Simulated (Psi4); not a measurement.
**Run report: Si$_{2}$H$_{6}$O$_{2}$, frequency calculation**

Si$_{2}$H$_{6}$O$_{2}$, SMILES O[SiH2][SiH2]O, computed with SVWN-RPA/6-31G, RKS (Psi4 1.11).

The geometry was optimised with SVWN-RPA/6-31G (4 decimals).

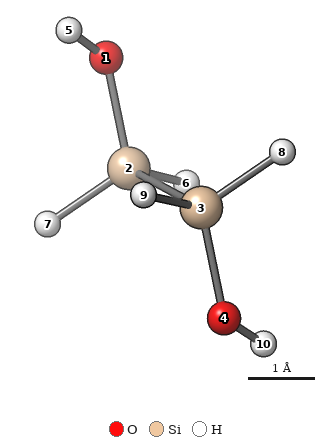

The structure as given in the input (ball-and-stick view, seen at a tilt; atoms are numbered from 1 in the order of the input).

**Input (h6o2si2_ase.py)**
```python
import numpy as np
from ase.calculators.psi4 import Psi4
from ase.io import read
from ase.vibrations import Vibrations

mol = read('h6o2si2.sdf')
calc = Psi4(atoms=mol, method='svwn', basis='6-31G', memory='1600MB', num_threads=1, charge=0, multiplicity=1, label='calc')
mol.calc = calc

vib = Vibrations(mol, delta=0.01)
vib.run()
vib.summary()
```

**File h6o2si2.sdf**
```

     RDKit          3D

 10  9  0  0  0  0  0  0  0  0999 V2000
   -1.0482    1.9899    1.0731 O   0  0  0  0  0  0  0  0  0  0  0  0
    0.1287    0.7167    0.9723 Si  0  0  0  0  0  4  0  0  0  0  0  0
   -0.1804   -0.6217   -0.9369 Si  0  0  0  0  0  4  0  0  0  0  0  0
    1.0000   -1.8953   -0.9957 O   0  0  0  0  0  0  0  0  0  0  0  0
   -1.1135    2.6726    0.3721 H   0  0  0  0  0  0  0  0  0  0  0  0
   -0.1042   -0.0858    2.2302 H   0  0  0  0  0  0  0  0  0  0  0  0
    1.5573    1.2405    0.9915 H   0  0  0  0  0  0  0  0  0  0  0  0
   -1.6085   -1.1459   -0.9789 H   0  0  0  0  0  0  0  0  0  0  0  0
    0.0780    0.1633   -2.2000 H   0  0  0  0  0  0  0  0  0  0  0  0
    1.0210   -2.5897   -0.3031 H   0  0  0  0  0  0  0  0  0  0  0  0
  2  1  1  0
  3  2  1  0
  4  3  1  0
  5  1  1  0
  6  2  1  0
  7  2  1  0
  8  3  1  0
  9  3  1  0
 10  4  1  0
M  END
$$$$
```

Hardware: 1 thread of AMD EPYC (Zen 3), 192 GiB of memory available, shared host.

Run as:
```bash
python h6o2si2_ase.py
```

**What the program printed**
```
gradient() will perform analytic gradient computation.

   => Loading Basis Set <=

    Name: 6-31G
    Role: ORBITAL
    Keyword: BASIS

         ---------------------------------------------------------
                                   SCF
                              RKS Reference
                        1 Threads,   1525 MiB Core
         ---------------------------------------------------------

  ==> Geometry <==

    Molecular point group: c1
    Full point group: C1

    Geometry (in Angstrom), charge = 0, multiplicity = 1:

       Center              X                  Y                   Z               Mass
    ------------   -----------------  -----------------  -----------------  -----------------
         O           -1.022786920038     1.942789748593     1.048085351016    15.994914619570
         SI           0.154113079962     0.669589748593     0.947285351016    27.976926534650
         SI          -0.154986920038    -0.668810251407    -0.961914648984    27.976926534650
         O            1.025413079962    -1.942410251407    -1.020714648984    15.994914619570
         H           -1.088086920038     2.625489748593     0.347085351016     1.007825032230
         H           -0.078786920038    -0.132910251407     2.205185351016     1.007825032230
         H            1.582713079962     1.193389748593     0.966485351016     1.007825032230
         H           -1.583086920038    -1.193010251407    -1.003914648984     1.007825032230
         H            0.103413079962     0.116189748593    -2.225014648984     1.007825032230
         H            1.046413079962    -2.636810251407    -0.318114648984     1.007825032230

  Running in c1 symmetry.

  Rotational constants: A =      0.37043  B =      0.06392  C =      0.05712 [cm^-1]
  Rotational constants: A =  11105.14719  B =   1916.13582  C =   1712.54223 [MHz]
  Nuclear repulsion =  216.556930785766667

  Charge       = 0
  Multiplicity = 1
  Electrons    = 50
  Nalpha       = 25
  Nbeta        = 25

  ==> Algorithm <==

  SCF Algorithm Type is DF.
  DIIS enabled.
  MOM disabled.
  Fractional occupation disabled.
  Guess Type is SAD.
  Energy threshold   = 1.00e-08
  Density threshold  = 1.00e-08
  Integral threshold = 1.00e-12

  ==> Primary Basis <==

  Basis Set: 6-31G
    Blend: 6-31G
    Number of shells: 36
    Number of basis functions: 56
    Number of Cartesian functions: 56
    Spherical Harmonics?: false
    Max angular momentum: 1

  ==> DFT Potential <==

   => LibXC <=

    Version 7.1.2

   => Composite Functional: SVWN <=

    Slater exchange
    Vosko, Wilk & Nusair (VWN5_RPA)

    Deriv               =              1
    GGA                 =          FALSE
    Meta                =          FALSE

    Exchange Hybrid     =          FALSE
    MP2 Hybrid          =          FALSE

   => Exchange Functionals <=

    1.0000         XC_LDA_X

   => Correlation Functionals <=

    1.0000   XC_LDA_C_VWN_RPA

   => LibXC Density Thresholds  <==

    XC_LDA_C_VWN_RPA:  1.00E-15
    XC_LDA_X:  1.00E-15

   => Molecular Quadrature <=

    Radial Scheme          =       TREUTLER
    Pruning Scheme         =           NONE
    Nuclear Scheme         =       TREUTLER

    Blocking Scheme        =         OCTREE
    BS radius alpha        =              1
    Pruning alpha          =              1
    Radial Points          =             75
    Spherical Points       =            302
    Total Points           =         216328
    Total Blocks           =           1651
    Max Points             =            256
    Max Functions          =             53
    Weights Tolerance      =       1.00E-15

   => Loading Basis Set <=

    Name: (6-31G AUX)
    Role: JKFIT
    Keyword: DF_BASIS_SCF

  ==> Integral Setup <==

  DFHelper Memory: AOs need 0.016 GiB; user supplied 1.052 GiB.
  SCF_SUBTYPE=INCORE selected. In-core MEM_DF algorithm will be used.
  Using in-core AOs.

  ==> MemDFJK: Density-Fitted J/K Matrices <==

    J tasked:                   Yes
    K tasked:                    No
    wK tasked:                   No
    Memory [MiB]:              1076
    Algorithm:                 Core
    Schwarz Cutoff:           1E-12
    Mask sparsity (%):       4.0179
    Fitting Condition:        1E-10

   => Auxiliary Basis Set <=

  Basis Set: (6-31G AUX)
    Blend: CC-PVDZ-JKFIT
    Number of shells: 174
    Number of basis functions: 572
    Number of Cartesian functions: 572
    Spherical Harmonics?: false
    Max angular momentum: 3

  Cached 100.0% of DFT collocation blocks in 0.066 [GiB].

  Minimum eigenvalue in the overlap matrix is 7.6858418347E-03.
  Reciprocal condition number of the overlap matrix is 1.8685732811E-03.
    Using symmetric orthogonalization.

  ==> Pre-Iterations <==

  SCF Guess: Superposition of Atomic Densities via on-the-fly atomic UHF (no occupation information).

   -------------------------
    Irrep   Nso     Nmo
   -------------------------
     A         56      56
   -------------------------
    Total      56      56
   -------------------------

  ==> Iterations <==

                           Total Energy        Delta E     RMS |[F,P]|

   @DF-RKS iter SAD:  -729.95383034406439   -7.29954e+02   0.00000e+00
   @DF-RKS iter   1:  -730.09977621083499   -1.45946e-01   1.74473e-02 ADIIS/DIIS
   @DF-RKS iter   2:  -727.60395394521868    2.49582e+00   4.40459e-02 ADIIS/DIIS
   @DF-RKS iter   3:  -730.45083469996541   -2.84688e+00   5.14981e-03 ADIIS/DIIS
   @DF-RKS iter   4:  -730.48166505874576   -3.08304e-02   1.96836e-03 ADIIS/DIIS
   @DF-RKS iter   5:  -730.48705611912430   -5.39106e-03   9.22655e-04 ADIIS/DIIS
   @DF-RKS iter   6:  -730.48816226295889   -1.10614e-03   2.09799e-04 ADIIS/DIIS
   @DF-RKS iter   7:  -730.48823332692143   -7.10640e-05   3.79092e-05 DIIS
   @DF-RKS iter   8:  -730.48823535513691   -2.02822e-06   3.07961e-06 DIIS
   @DF-RKS iter   9:  -730.48823537278940   -1.76525e-08   8.09336e-07 DIIS
   @DF-RKS iter  10:  -730.48823537423959   -1.45019e-09   1.80484e-07 DIIS
   @DF-RKS iter  11:  -730.48823537430997   -7.03722e-11   3.27285e-08 DIIS
   @DF-RKS iter  12:  -730.48823537431349   -3.52429e-12   2.96471e-09 DIIS
  Energy and wave function converged.

  ==> Post-Iterations <==

   Electrons on quadrature grid:
      Ntotal   =   49.9999796398 ; deviation = -2.036e-05

    Orbital Energies [Eh]
    ---------------------

    Doubly Occupied:

       1A    -65.159531     2A    -65.159465     3A    -18.635438
       4A    -18.634582     5A     -5.077173     6A     -5.077082
       7A     -3.519724     8A     -3.519620     9A     -3.516369
      10A     -3.516345    11A     -3.516267    12A     -3.515905
      13A     -0.920973    14A     -0.919611    15A     -0.558269
      16A     -0.523314    17A     -0.446619    18A     -0.422550
      19A     -0.364950    20A     -0.340573    21A     -0.338247
      22A     -0.310928    23A     -0.287144    24A     -0.276953
      25A     -0.242158

    Virtual:

      26A     -0.087893    27A     -0.007174    28A     -0.005638
      29A      0.005386    30A      0.047270    31A      0.048487
      32A      0.057641    33A      0.074542    34A      0.104105
      35A      0.138126    36A      0.166415    37A      0.184945
      38A      0.188770    39A      0.222992    40A      0.258920
      41A      0.277592    42A      0.365267    43A      0.776974
      44A      0.794409    45A      0.846579    46A      0.848014
      47A      0.875520    48A      0.878155    49A      0.912585
      50A      0.941294    51A      0.955383    52A      0.995216
      53A      1.069869    54A      1.096803    55A      1.352973
      56A      1.360917

    Final Occupation by Irrep:
              A
    DOCC [    25 ]
    NA   [    25 ]
    NB   [    25 ]

  @DF-RKS Final Energy:  -730.48823537431349

   => Energetics <=

    Nuclear Repulsion Energy =            216.5569307857666672
    One-Electron Energy =               -1444.2614050324152686
    Two-Electron Energy =                 555.9344736530779301
    DFT Exchange-Correlation Energy =     -58.7182347807426765
    Empirical Dispersion Energy =           0.0000000000000000
    VV10 Nonlocal Energy =                  0.0000000000000000
    Total Energy =                       -730.4882353743134900

Computation Completed

Properties will be evaluated at   0.000000,   0.000000,   0.000000 [a0]

Properties computed using the SCF density matrix

 Multipole Moments:

 ------------------------------------------------------------------------------------
     Multipole            Electronic (a.u.)      Nuclear  (a.u.)        Total (a.u.)
 ------------------------------------------------------------------------------------

 L = 1.  Multiply by 2.5417464519 to convert [e a0] to [Debye]
 Dipole X            :         -0.0230927           -0.0163386           -0.0394313
 Dipole Y            :          0.0212474           -0.0259130           -0.0046656
 Dipole Z            :          0.0048391           -0.0267065           -0.0218673
 Magnitude           :                                                    0.0453296

 ------------------------------------------------------------------------------------

	total time  =          5 seconds =       0.08 minutes

         ------------------------------------------------------------
                                   SCF GRAD
         ------------------------------------------------------------

  ==> Geometry <==

    Molecular point group: c1
    Full point group: C1

    Geometry (in Angstrom), charge = 0, multiplicity = 1:

       Center              X                  Y                   Z               Mass
    ------------   -----------------  -----------------  -----------------  -----------------
         O           -1.022786920038     1.942789748593     1.048085351016    15.994914619570
         SI           0.154113079962     0.669589748593     0.947285351016    27.976926534650
         SI          -0.154986920038    -0.668810251407    -0.961914648984    27.976926534650
         O            1.025413079962    -1.942410251407    -1.020714648984    15.994914619570
         H           -1.088086920038     2.625489748593     0.347085351016     1.007825032230
         H           -0.078786920038    -0.132910251407     2.205185351016     1.007825032230
         H            1.582713079962     1.193389748593     0.966485351016     1.007825032230
         H           -1.583086920038    -1.193010251407    -1.003914648984     1.007825032230
         H            0.103413079962     0.116189748593    -2.225014648984     1.007825032230
         H            1.046413079962    -2.636810251407    -0.318114648984     1.007825032230

  Nuclear repulsion =  216.556930785766667

  ==> Basis Set <==

  Basis Set: 6-31G
    Blend: 6-31G
    Number of shells: 36
    Number of basis functions: 56
    Number of Cartesian functions: 56
    Spherical Harmonics?: false
    Max angular momentum: 1

  ==> DFJKGrad: Density-Fitted SCF Gradients <==

    Gradient:                    1
    J tasked:                  Yes
    K tasked:                   No
    wK tasked:                  No
    Integrals threads:           1
    Memory [MiB]:             1144
    Schwarz Cutoff:          1E-12
    Fitting Condition:       1E-10

   => Auxiliary Basis Set <=

  Basis Set: (6-31G AUX)
    Blend: CC-PVDZ-JKFIT
    Number of shells: 174
    Number of basis functions: 572
    Number of Cartesian functions: 572
    Spherical Harmonics?: false
    Max angular momentum: 3

  ==> DFT Potential <==

   => LibXC <=

    Version 7.1.2

   => Composite Functional: SVWN <=

    Slater exchange
    Vosko, Wilk & Nusair (VWN5_RPA)

    Deriv               =              1
    GGA                 =          FALSE
    Meta                =          FALSE

    Exchange Hybrid     =          FALSE
    MP2 Hybrid          =          FALSE

   => Exchange Functionals <=

    1.0000         XC_LDA_X

   => Correlation Functionals <=

    1.0000   XC_LDA_C_VWN_RPA

   => LibXC Density Thresholds  <==

    XC_LDA_C_VWN_RPA:  1.00E-15
    XC_LDA_X:  1.00E-15

   => Molecular Quadrature <=

    Radial Scheme          =       TREUTLER
    Pruning Scheme         =           NONE
    Nuclear Scheme         =       TREUTLER

    Blocking Scheme        =         OCTREE
    BS radius alpha        =              1
    Pruning alpha          =              1
    Radial Points          =             75
    Spherical Points       =            302
    Total Points           =         216328
    Total Blocks           =           1651
    Max Points             =            256
    Max Functions          =             53
    Weights Tolerance      =       1.00E-15

  -Total Gradient:
     Atom            X                  Y                   Z
    ------   -----------------  -----------------  -----------------
       1        0.000013470878     0.000250735481     0.000074091357
       2        0.000024251058    -0.000110318373     0.000029334887
       3        0.000264750798    -0.000189825895    -0.000050541296
       4       -0.000234444139     0.004566497873    -0.004457739676
       5       -0.000174665867    -0.000116195658    -0.000028199704
       6       -0.000045529397    -0.000127488312     0.000142312550
       7       -0.000073825643    -0.000092312493    -0.000151929710
       8        0.000106939739     0.000069180983     0.000029779764
       9        0.000004121506    -0.000024561129     0.000005718081
      10        0.000105175675    -0.004267110535     0.004443876803

	total time  =          1 seconds =       0.02 minutes
```

**Standard output**
```
---------------------
  #    meV     cm^-1
---------------------
  0    1.8i     14.4i
  1    1.4i     11.2i
  2    0.9i      7.2i
  3    0.5i      4.1i
  4    0.1       0.6
  5    1.3      10.5
  6    6.1      49.3
  7    7.5      60.5
  8   25.1     202.8
  9   28.6     230.6
 10   29.5     238.1
 11   42.6     343.8
 12   53.6     432.7
 13   69.7     562.4
 14   82.7     667.4
 15   85.6     690.7
 16   87.2     703.5
 17   88.2     711.4
 18   94.1     759.4
 19  105.5     850.5
 20  107.0     863.4
 21  108.4     874.3
 22  111.8     901.9
 23  112.7     909.1
 24  258.5    2084.9
 25  258.7    2086.4
 26  266.1    2146.5
 27  267.1    2154.7
 28  454.8    3668.4
 29  455.3    3672.3
---------------------
Zero-point energy: 1.604 eV
```

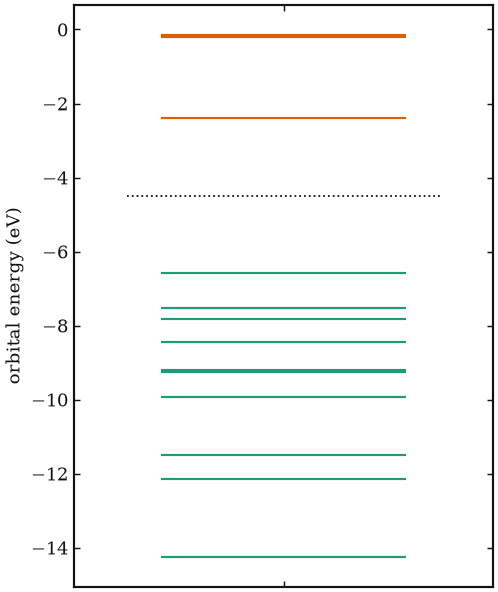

Orbital energies near the frontier; the dotted line parts filled from empty levels, and levels within 0.02 eV of each other stand side by side. Highest filled −6.59 eV, lowest empty −2.39 eV, 4.20 eV apart.

**Results in brief**

```tsv
quantity	value
outcome	converged
total energy	−730.488279 hartree
basis functions	56
HOMO	−6.59 eV
LUMO	−2.39 eV
dipole moment	0.12 D
wall time	5.6 min
peak memory	1.8 GiB
```
